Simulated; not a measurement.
## Run report: CdSb$_{2}$Si, single-point calculation

The run: single-point calculation of CdSb$_{2}$Si (4 atoms in the cell). Method and program: independent-particle optics of r2SCAN bands, plane waves, PAW, no spin polarisation.

The structure was built on a prototype by a generator; it need not be a known phase. The geometry comes from this level: r2SCAN.

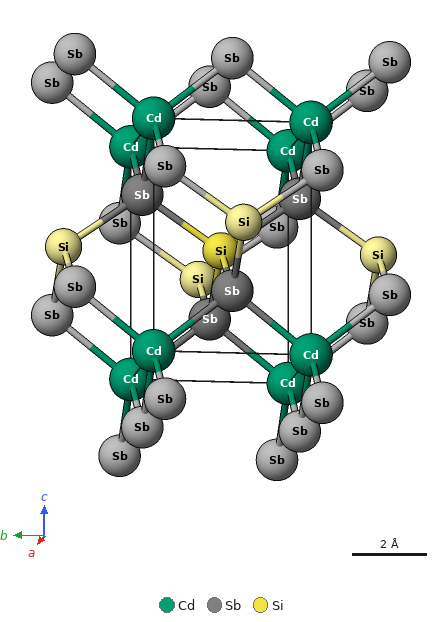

Fig. 1: The structure (ball-and-stick view of the cell of the calculation, seen at an oblique angle; neighbours outside the cell are drawn fainter).

## Input file
```yaml
crystal:
  lattice:
    - [4.3462136376, 0.0, 0.0]
    - [0.0, 4.3462136376, 0.0]
    - [0.0, 0.0, 6.4620353499]
  atoms:
    - { symbol: Cd, position: [0.0, 0.0, 0.0] }
    - { symbol: Sb, position: [0.0, 0.5, 0.2671719476] }
    - { symbol: Si, position: [0.5, 0.5, 0.5] }
    - { symbol: Sb, position: [0.5, 0.0, 0.7328280524] }
kpoints:
  mp_grid: { grid: [6, 6, 4] }
hamiltonian:
  xc: r2scan
scf:
  occupations: { method: fermi_dirac, width: 0.02 }
output:
  optics: { e_range: [0, 12], de: 0.05, sigma: 0.1 }
  write_density: true
  write_potential: true
  elf: true
  volumetric_format: npy
```

Run on 4 threads of Intel Xeon (Sapphire Rapids), 64 GiB of memory available, shared host.

Command:
```bash
dft run input.yaml --threads 4 --pin off --max-ram 3686MiB --backend cpu --events-out ev --progress --plain --runs-dir out
```

## Log
```
Engine: dft, x86_64-unknown-linux-gnu
Pseudopotentials: kind: paw
Pseudopotential: Cd, paw, valence charge 20, recommended cutoff 500 eV (meta_gga), Cd.paw
Pseudopotential: Sb, paw, valence charge 15, recommended cutoff 500 eV (meta_gga), Sb.paw
Pseudopotential: Si, paw, valence charge 4, recommended cutoff 500 eV (meta_gga), Si.paw
Functional definition: r2SCAN
  parameter k0 = 0.174
  parameter k1 = 0.065
  parameter a1 = 4.9479
  exchange = r2scan_x(k0 = k0, k1 = k1, a1 = a1)
  correlation = r2scan_c
Crystal: 4 atoms, lattice volume = 122.065 Å³
Basis set: ecut = 500 eV, 3087 PW (Γ), exchange–correlation on 128×128×192 points (64 copies of the dense FFT grid, shifted against one another)
Bands: 33, of which v1, the nominal top of the filled ones, is band 27 counted from 1 (26 counted from 0)
Symmetry: 8 space group operations
Space group: P-4m2 (ITA 115), of the structure as read, at distance tolerance 5.0e-5 Å
k-points: 30 of 144 (time reversal used)
Non-local potential: Cd, projectors of the file, l = 0: 3, l = 1: 2, l = 2: 2, l = 3: 1
Non-local potential: Sb, projectors of the file, l = 0: 2, l = 1: 2, l = 2: 2, l = 3: 2
Non-local potential: Si, projectors of the file, l = 0: 2, l = 1: 2, l = 2: 2
PAW form: soft (Blöchl's): semilocal exchange-correlation on the pseudo side does not see the compensation charge
PAW frozen core: Cd, regenerated for the run's functional (the file was generated under x = pbe(κ = 0.804, μ = 0.2195149727645171), c = pbe(β = 0.06672455060314922))
PAW frozen core: Sb, regenerated for the run's functional (the file was generated under x = pbe(κ = 0.804, μ = 0.2195149727645171), c = pbe(β = 0.06672455060314922))
PAW frozen core: Si, regenerated for the run's functional (the file was generated under x = pbe(κ = 0.804, μ = 0.2195149727645171), c = pbe(β = 0.06672455060314922))
PAW one-centre angular grid: Cd, 590 points (default); XC on 160 Gauss nodes
PAW one-centre angular grid: Sb, 590 points (default); XC on 160 Gauss nodes
PAW one-centre angular grid: Si, 302 points (default); XC on 160 Gauss nodes
Initial density: superposition of atomic densities (neutral atoms: chi_scale 0, normalization atom), corrected by the library's trained network
Initial wavefunctions: pseudopotential atomic-orbital guess
Functional: x = r2scan, c = r2scan; τ floored in thin density (d = 2e-4 eV/Å³)
SCF iter   1: F=—  HF=-21905.148575 eV  |F-HF|=—  |Δ(HF+E_count)|=         —  Δρ=5.63e-3  dr2=7.45e-2  dr2_τ=1.40e-2  ethr=1.77e-3  ⟨swp⟩=7.7  Hψ=4433  notcnv=0
preconditioner: auto → LDOS  [insulator: Δε(μ)=0.064 eV  Ē_g=9.988 eV  σ=0.020 eV  W_gap=0.62  n_scr=28 (ndim 8)  ℏωp=17.1 eV  f_vac=0.079  D(μ)=0.69/eV (n_scr^D=2)  ε∞_Penn≈3.9  β→1.0]
SCF iter   2: F=—  HF=-21905.188105 eV  |F-HF|=—  |Δ(HF+E_count)|=   3.95e-2  Δρ=5.24e-3  dr2=1.49e-1  dr2_τ=1.09e-3  ethr=1.38e-4  ⟨swp⟩=3.8  Hψ=2235  notcnv=0  defer=42
SCF iter   3: F=—  HF=-21905.153594 eV  |F-HF|=—  |Δ(HF+E_count)|=   3.45e-2  Δρ=8.05e-4  dr2=1.59e-3  dr2_τ=3.06e-5  ethr=1.38e-4  ⟨swp⟩=4.2  Hψ=1985  notcnv=0  defer=42
SCF iter   4: F=—  HF=-21905.153427 eV  |F-HF|=—  |Δ(HF+E_count)|=   1.67e-4  Δρ=4.57e-4  dr2=2.88e-4  dr2_τ=1.34e-5  ethr=2.94e-6  ⟨swp⟩=2.0  Hψ=2016  notcnv=0  defer=43
SCF iter   5: F=—  HF=-21905.153326 eV  |F-HF|=—  |Δ(HF+E_count)|=   1.01e-4  Δρ=5.20e-5  dr2=2.61e-6  dr2_τ=1.76e-7  ethr=5.33e-7  ⟨swp⟩=2.0  Hψ=1637  notcnv=0  defer=43
SCF iter   6: F=—  HF=-21905.153333 eV  |F-HF|=—  |Δ(HF+E_count)|=   6.34e-6  Δρ=2.84e-5  dr2=7.12e-7  dr2_τ=3.93e-8  ethr=4.84e-9  ⟨swp⟩=2.1  Hψ=1766  notcnv=0  defer=43
SCF iter   7: F=—  HF=-21905.153333 eV  |F-HF|=—  |Δ(HF+E_count)|=   1.03e-7  Δρ=3.66e-6  dr2=1.09e-8  dr2_τ=8.99e-10  ethr=1.32e-9  ⟨swp⟩=2.0  Hψ=1757  notcnv=0  defer=43
SCF iter   8: F=—  HF=-21905.153333 eV  |F-HF|=—  |Δ(HF+E_count)|=   2.20e-8  Δρ=8.33e-7  dr2=5.96e-10  dr2_τ=2.43e-11  ethr=2.01e-11  ⟨swp⟩=2.0  Hψ=1341  notcnv=0  defer=43
SCF iter   9: F=—  HF=-21905.153333 eV  |F-HF|=—  |Δ(HF+E_count)|=   1.04e-9  Δρ=1.60e-7  dr2=2.66e-11  dr2_τ=1.09e-12  ethr=1.10e-12  ⟨swp⟩=2.0  Hψ=1527  notcnv=0  defer=43
SCF iter  10: F=-21905.153333 eV  HF=-21905.153333 eV  |F-HF|=3.64e-12  |Δ(HF+E_count)|=  2.18e-11  Δρ=3.24e-8  dr2=5.36e-13  dr2_τ=4.19e-14  ethr=1.00e-12  ⟨swp⟩=8.7  Hψ=3243  notcnv=0
SCF 1 converged in 10 iterations: F = -21905.153333 eV  dr2 = 5.36e-13
  greatest PAW one-centre occupation: 1.001 electrons in one spin orbital (limit 2), on the Cd atom at site 0 (counted from 0), in its partial waves of l = 0
```

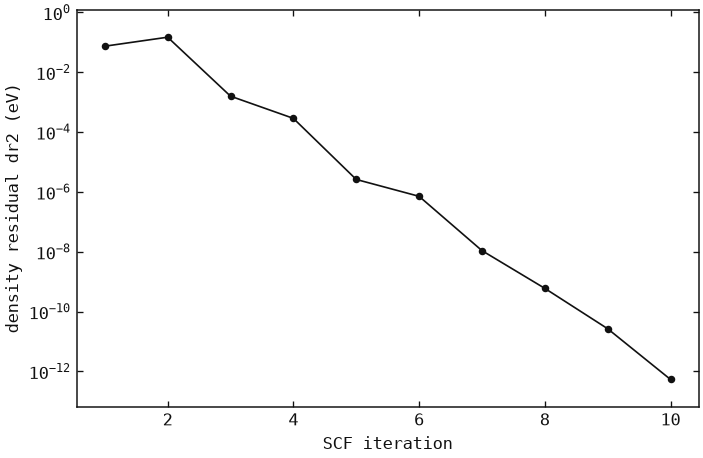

Fig. 2: Convergence of the self-consistent field: density residual dr2 against the SCF iteration. The residual comes down, with one marked jump up, by a factor of about 2, at step 2.

```
Optics k sum: 0 of 30 k-points
Optics k sum: 2 of 30 k-points
Optics k sum: 3 of 30 k-points
Optics k sum: 5 of 30 k-points
Optics k sum: 6 of 30 k-points
Optics k sum: 8 of 30 k-points
Optics k sum: 9 of 30 k-points
Optics k sum: 11 of 30 k-points
Optics k sum: 12 of 30 k-points
Optics k sum: 14 of 30 k-points
Optics k sum: 15 of 30 k-points
Optics k sum: 17 of 30 k-points
Optics k sum: 18 of 30 k-points
Optics k sum: 20 of 30 k-points
Optics k sum: 21 of 30 k-points
Optics k sum: 23 of 30 k-points
Optics k sum: 24 of 30 k-points
Optics k sum: 26 of 30 k-points
Optics k sum: 27 of 30 k-points
Optics k sum: 29 of 30 k-points
Optics k sum: 30 of 30 k-points
Optics k sum: 0 of 30 k-points
Optics k sum: 2 of 30 k-points
Optics k sum: 3 of 30 k-points
Optics k sum: 5 of 30 k-points
Optics k sum: 6 of 30 k-points
Optics k sum: 8 of 30 k-points
Optics k sum: 9 of 30 k-points
Optics k sum: 11 of 30 k-points
Optics k sum: 12 of 30 k-points
Optics k sum: 14 of 30 k-points
Optics k sum: 15 of 30 k-points
Optics k sum: 17 of 30 k-points
Optics k sum: 18 of 30 k-points
Optics k sum: 20 of 30 k-points
Optics k sum: 21 of 30 k-points
Optics k sum: 23 of 30 k-points
Optics k sum: 24 of 30 k-points
Optics k sum: 26 of 30 k-points
Optics k sum: 27 of 30 k-points
Optics k sum: 29 of 30 k-points
Optics k sum: 30 of 30 k-points
Optics k sum: 0 of 30 k-points
Optics k sum: 2 of 30 k-points
Optics k sum: 3 of 30 k-points
Optics k sum: 5 of 30 k-points
Optics k sum: 6 of 30 k-points
Optics k sum: 8 of 30 k-points
Optics k sum: 9 of 30 k-points
Optics k sum: 11 of 30 k-points
Optics k sum: 12 of 30 k-points
Optics k sum: 14 of 30 k-points
Optics k sum: 15 of 30 k-points
Optics k sum: 17 of 30 k-points
Optics k sum: 18 of 30 k-points
Optics k sum: 20 of 30 k-points
Optics k sum: 21 of 30 k-points
Optics k sum: 23 of 30 k-points
Optics k sum: 24 of 30 k-points
Optics k sum: 26 of 30 k-points
Optics k sum: 27 of 30 k-points
Optics k sum: 29 of 30 k-points
Optics k sum: 30 of 30 k-points
Optics k sum: 0 of 30 k-points
Optics k sum: 2 of 30 k-points
Optics k sum: 3 of 30 k-points
Optics k sum: 5 of 30 k-points
Optics k sum: 6 of 30 k-points
Optics k sum: 8 of 30 k-points
Optics k sum: 9 of 30 k-points
Optics k sum: 11 of 30 k-points
Optics k sum: 12 of 30 k-points
Optics k sum: 14 of 30 k-points
Optics k sum: 15 of 30 k-points
Optics k sum: 17 of 30 k-points
Optics k sum: 18 of 30 k-points
Optics k sum: 20 of 30 k-points
Optics k sum: 21 of 30 k-points
Optics k sum: 23 of 30 k-points
Optics k sum: 24 of 30 k-points
Optics k sum: 26 of 30 k-points
Optics k sum: 27 of 30 k-points
Optics k sum: 29 of 30 k-points
Optics k sum: 30 of 30 k-points
SCF converged after 10 iterations
Free energy (F): -21905.153333 eV
Harris-Foulkes:  -21905.153333 eV  (|F-HF|=3.64e-12)
Internal energy: -21905.152383 eV  (E = F + TS)
E sigma→0 (E₀):  -21905.152858 eV
Entropy (-TS):   -0.000950 eV (-0.238 meV/atom)
Fermi energy:    7.861371 eV
--- Per-component energies (eV) ---
  E_band       = -953.638288
  E_kinetic    = 957.122858
  E_local      = -8091.888306  (includes V_loc(G=0)·N_el)
  E_nonlocal   = 785.468442
  E_hartree    = 3721.106862
  E_xc         = -473.500494
  E_vxc        = -500.244471  (∫ρ·V_xc dr)
  E_paw        = -13830.415787  (= ΣΔE_a)
  E_vpaw       = -1579.695839  (= ΣTr[D̂ρ^β])
  E_aug_tail   = 0.000009  (compensation charges beyond the density's cutoff)
  E_vtau       = 33.385295  (kinetic-family band-sum trace: ∫τ·v_τ [+ j·A + Jᵃ·Aᵃ] dr)
  E_ewald      = -4973.416837
  E_core_change = 0.370870  (= ΣΔE_core)
  E_smearing   = -0.000950  (= −TS)
  E_closure    = 0.000000  (closes the sum)
  Σ components = -21905.153333   (vs F -21905.153333, Δ=0.00e0)
--- Band table (eV; the first three rows and the last of 30) ---
  k-point 0: bands = ["-97.8725", "-58.0232", "-58.0232", "-57.9875", "-21.9494", "-21.9494", "-21.9444", "-21.9443", "-21.8522", "-21.8497", "-21.8436", "-21.8436", "-21.8187", "-21.8167", "-4.3483", "-2.4709", "-1.3878", "-1.3878", "-1.2616", "-1.2204", "-0.8588", "0.9081", "4.5400", "4.5400", "7.2736", "7.3282", "7.9066", "7.9066", "8.2487", "10.0965", "10.4793", "10.4793", "11.4486"]
  k-point 1: bands = ["-97.8725", "-58.0232", "-58.0232", "-57.9875", "-21.9494", "-21.9494", "-21.9444", "-21.9443", "-21.8519", "-21.8499", "-21.8436", "-21.8436", "-21.8184", "-21.8169", "-4.2560", "-2.5723", "-1.3906", "-1.3906", "-1.2898", "-1.2420", "-1.2204", "1.7827", "4.6647", "4.6647", "5.5720", "7.3839", "7.3839", "8.2028", "8.3604", "10.8619", "11.3237", "11.3237", "11.3947"]
  k-point 2: bands = ["-97.8725", "-58.0232", "-58.0232", "-57.9875", "-21.9494", "-21.9494", "-21.9444", "-21.9443", "-21.8515", "-21.8503", "-21.8436", "-21.8436", "-21.8177", "-21.8176", "-4.1436", "-2.7166", "-1.5185", "-1.3934", "-1.3934", "-1.2565", "-1.2204", "2.9608", "4.1974", "4.8172", "4.8172", "6.9504", "6.9504", "8.2507", "8.5395", "11.3842", "11.8532", "12.3813", "12.3813"]
  k-point 29: bands = ["-97.8725", "-58.0233", "-58.0233", "-57.9875", "-21.9549", "-21.9480", "-21.9383", "-21.9383", "-21.8531", "-21.8531", "-21.8456", "-21.8434", "-21.8126", "-21.8126", "-2.4781", "-2.4781", "-1.3344", "-1.2831", "-1.2172", "-0.9874", "-0.6019", "-0.6019", "3.4429", "3.6061", "4.4445", "4.4445", "4.7073", "10.3469", "11.2264", "11.2264", "11.8673", "12.2887", "12.2887"]
```

## File rho_z.tsv
```
# z_ang	rho[e/angstrom^3]
# format = dft-planar-average/11
# lattice	4.346213638	0.000000000	0.000000000
# lattice	0.000000000	4.346213638	0.000000000
# lattice	0.000000000	0.000000000	6.462035350
# sites	4
# site	48	0.000000000	0.000000000	0.000000000
# site	51	0.000000000	2.173106819	1.726474570
# site	14	2.173106819	2.173106819	3.231017675
# site	51	2.173106819	0.000000000	4.735560780
0.000000	1.127236e0
0.134626	1.052401e0
0.269251	8.598186e-1
0.403877	6.242446e-1
0.538503	4.192359e-1
0.673129	2.843530e-1
0.807754	2.204215e-1
0.942380	2.089724e-1
1.077006	2.384419e-1
1.211632	3.155774e-1
1.346257	4.503529e-1
1.480883	6.237343e-1
1.615509	7.713476e-1
1.750135	8.165965e-1
1.884760	7.339077e-1
2.019386	5.723657e-1
2.154012	4.107485e-1
2.288638	2.973967e-1
2.423263	2.344390e-1
2.557889	2.016870e-1
2.692515	1.814232e-1
2.827140	1.658061e-1
2.961766	1.535397e-1
3.096392	1.455090e-1
3.231018	1.426979e-1
3.365643	1.455090e-1
3.500269	1.535397e-1
3.634895	1.658061e-1
3.769521	1.814232e-1
3.904146	2.016870e-1
4.038772	2.344390e-1
4.173398	2.973967e-1
4.308024	4.107485e-1
4.442649	5.723657e-1
4.577275	7.339077e-1
4.711901	8.165965e-1
4.846527	7.713476e-1
4.981152	6.237343e-1
5.115778	4.503529e-1
5.250404	3.155774e-1
5.385029	2.384419e-1
5.519655	2.089724e-1
5.654281	2.204215e-1
5.788907	2.843530e-1
5.923532	4.192359e-1
6.058158	6.242446e-1
6.192784	8.598186e-1
6.327410	1.052401e0
```

## File v_z.tsv
```
# z_ang	v_es[eV]	v_tot[eV]
# format = dft-planar-average/11
# xc	r2scan
# density_cutoff_ev	2000
# datasets	Cd=:simpson_from_first_knot:soft:shift=0	Sb=:simpson_from_first_knot:soft:shift=0	Si=:simpson_from_first_knot:soft:shift=0
# lattice	4.346213638	0.000000000	0.000000000
# lattice	0.000000000	4.346213638	0.000000000
# lattice	0.000000000	0.000000000	6.462035350
# sites	4
# site	48	0.000000000	0.000000000	0.000000000
# site	51	0.000000000	2.173106819	1.726474570
# site	14	2.173106819	2.173106819	3.231017675
# site	51	2.173106819	0.000000000	4.735560780
0.000000	5.198217e0	-4.569469e0
0.134626	5.285733e0	-4.434245e0
0.269251	5.516922e0	-4.078759e0
0.403877	5.821874e0	-3.605266e0
0.538503	6.124047e0	-3.077086e0
0.673129	6.324131e0	-2.679966e0
0.807754	6.343071e0	-2.535214e0
0.942380	6.176636e0	-2.706519e0
1.077006	5.840803e0	-3.163089e0
1.211632	5.416344e0	-3.789362e0
1.346257	5.039294e0	-4.411023e0
1.480883	4.760340e0	-4.897314e0
1.615509	4.581824e0	-5.247440e0
1.750135	4.496748e0	-5.440971e0
1.884760	4.495020e0	-5.456958e0
2.019386	4.569977e0	-5.315674e0
2.154012	4.710338e0	-5.028416e0
2.288638	4.901514e0	-4.651212e0
2.423263	5.070640e0	-4.327584e0
2.557889	5.040852e0	-4.190315e0
2.692515	4.759306e0	-4.311485e0
2.827140	4.290051e0	-4.695794e0
2.961766	3.752955e0	-5.228189e0
3.096392	3.339014e0	-5.653317e0
3.231018	3.187716e0	-5.812012e0
3.365643	3.339014e0	-5.653317e0
3.500269	3.752955e0	-5.228189e0
3.634895	4.290051e0	-4.695794e0
3.769521	4.759306e0	-4.311485e0
3.904146	5.040852e0	-4.190315e0
4.038772	5.070640e0	-4.327584e0
4.173398	4.901514e0	-4.651212e0
4.308024	4.710338e0	-5.028416e0
4.442649	4.569977e0	-5.315674e0
4.577275	4.495020e0	-5.456958e0
4.711901	4.496748e0	-5.440971e0
4.846527	4.581824e0	-5.247440e0
4.981152	4.760340e0	-4.897314e0
5.115778	5.039294e0	-4.411023e0
5.250404	5.416344e0	-3.789362e0
5.385029	5.840803e0	-3.163089e0
5.519655	6.176636e0	-2.706519e0
5.654281	6.343071e0	-2.535214e0
5.788907	6.324131e0	-2.679966e0
5.923532	6.124047e0	-3.077086e0
6.058158	5.821874e0	-3.605266e0
6.192784	5.516922e0	-4.078759e0
6.327410	5.285733e0	-4.434245e0
```

## File optics_head.txt
```
# E[eV]	eps2_interband_xx	eps2_interband_yy	eps2_interband_zz	eps2_interband_xy	eps2_interband_xz	eps2_interband_yz	eps1_interband_xx	eps1_interband_yy	eps1_interband_zz	eps1_interband_xy	eps1_interband_xz	eps1_interband_yz	eps2_xx	eps2_yy	eps2_zz	eps2_xy	eps2_xz	eps2_yz	eps1_xx	eps1_yy	eps1_zz	eps1
# format = dft-optics/6
# intraband_term = drude
# n_periodic_directions = 3
# eps1_interband_at_0(xx yy zz xy xz yz) = 31.573074 31.573074 35.091389 0.000000 -0.000000 0.000000
# eps1_interband_at_0_completed(xx yy zz) = 32.218586 32.218586 35.674289
# k_sum = mesh_cells
# eps2_relative_error = 0.0020
# drude_weight_relative_error = 0.0303
# eps1_interband_at_0_relative_error = 0.0054
# f_sum_interband_n_eff(xx yy zz) = 14.915838 14.915838 15.388406
# f_sum_interband_n_eff_momentum_only(xx yy zz) = 11.296345 11.296345 11.638557
# fermi_ev = 7.764589
# fermi_mp_grid = 6 6 4
# fermi_mp_shift = 0 0 0
# occupation_method = fermi_dirac
# smearing_width_ev = 2e-2
# drude_damping_ev = 0e0
# drude_plasma_energy_squared_ev2(xx yy zz xy xz yz) = 1.862619 1.862619 1.182898 0.000000 -0.000000 0.000000
# drude_plasma_energy_ev(xx yy zz) = 1.364778 1.364778 1.087611
# f_sum_intraband_n_eff(xx yy zz) = 0.164893 0.164893 0.104719
# unresolved_interband_energy_squared_ev2(xx yy zz xy xz yz) = 0.000000 0.000000 0.000000 0.000000 0.000000 0.000000
# f_sum_unresolved_interband_n_eff(xx yy zz) = 0.000000 0.000000 0.000000
# f_sum_n_eff(xx yy zz) = 15.080730 15.080730 15.493125 of n_electrons = 54.000000
# loss_f_sum_n_eff(xx yy zz) = 15.080140 15.080140 15.492273
# perfect_screening_sum(xx yy zz) = 1.000000 1.000000 1.000000
# perfect_screening_sum_on_rows(xx yy zz) = 1.000066 1.000066 1.000046
# perfect_screening_limit(xx yy zz) = 1.000000 1.000000 1.000000
# the maxima of the summed bands' own loss function (the loss_summed_bands columns) are measured between the rows too: peak_sampling_summed_bands says what part of their heights the rows count for, and missed_extrema_summed_bands lists those of which they count for under four fifths, the half width
# peak_sampling_summed_bands_xx(least_part_sampled least_sampled_at_ev n_extrema n_missed) = 9.159416e-1 0.2683961384108808 15 0
# peak_sampling_summed_bands_yy(least_part_sampled least_sampled_at_ev n_extrema n_missed) = 9.159416e-1 0.26839613841088084 15 0
# peak_sampling_summed_bands_zz(least_part_sampled least_sampled_at_ev n_extrema n_missed) = 8.879049e-1 0.2231140768750463 15 0
# peak_sampling_completed and missed_extrema_completed say the same of the loss function that is bounded in the bands left out (the loss_completed columns), of its maxima between two points that are bounded alone
# peak_sampling_completed_xx(least_part_sampled least_sampled_at_ev n_extrema n_missed) = none
# peak_sampling_completed_yy(least_part_sampled least_sampled_at_ev n_extrema n_missed) = none
# peak_sampling_completed_zz(least_part_sampled least_sampled_at_ev n_extrema n_missed) = none
# n_bands = 33
# the loss_summed_bands columns' heights are not shown to be converged in n_bands (the SCF's count)
# valid_up_to_ev = 3.242010
# loss_band_truncation_warned_of = loss_summed_bands_xx loss_summed_bands_yy loss_summed_bands_zz
# evaluated_top_ev = 113.900000
# all_electron_strengths = true
# band_completion = completed
# the eps1, eps2 and loss_summed_bands columns, and eps_inf_summed_bands or eps1_interband_at_0, are the summed bands' own on every row. eps_inf is eps_inf_completed where that is given along all three axes. loss_summed_bands is the loss function of that eps1 and eps2 (beside carriers the total's).
# response = whole
# tolerance = 0.01
# method = linear_solves
# boundable_up_to_ev = 3.241814
# The run works to bound the value at zero energy: higher rows may be left empty with no warning. On files, output.optics.bands at auto or at an energy has it work for them
# change_inside_cells = 0.0037 (estimated)
# the bands left out are taken at the k-points, and what their mean over the points' cells stands off that by is in neither bound: this much, as a part of |eps| at the most among the values given, which the test of a row counts in (under method = linear_solves it holds an estimate of how far a sum a
# bound_at_0(xx yy zz) = bounded bounded bounded
# rows_by_bound_xx(bounded bounds_too_wide limited_by_band_error limited_by_mesh_spread above_boundable_range not_finite) = 55 8 1 0 176 0
# rows_by_bound_yy(bounded bounds_too_wide limited_by_band_error limited_by_mesh_spread above_boundable_range not_finite) = 55 8 1 0 176 0
# rows_by_bound_zz(bounded bounds_too_wide limited_by_band_error limited_by_mesh_spread above_boundable_range not_finite) = 61 2 1 0 176 0
# bounded_ranges_ev_xx = 0.050000-2.000000 2.400000-3.100000
# bounded_ranges_ev_yy = 0.050000-2.000000 2.400000-3.100000
# bounded_ranges_ev_zz = 0.050000-3.050000
```

## Key numbers

```tsv
quantity	value
outcome	converged
space group (tolerance 0.01 Å)	P-4m2 (115)
electrons treated	54
free energy	−21905.1533 eV
Fermi energy	7.861 eV
band gap	none (metallic)
wall time	81 s (CPU time 3.3 min)
peak memory	1.1 GiB
```

The program warns: the optical spectrum is taken on partly filled bands.
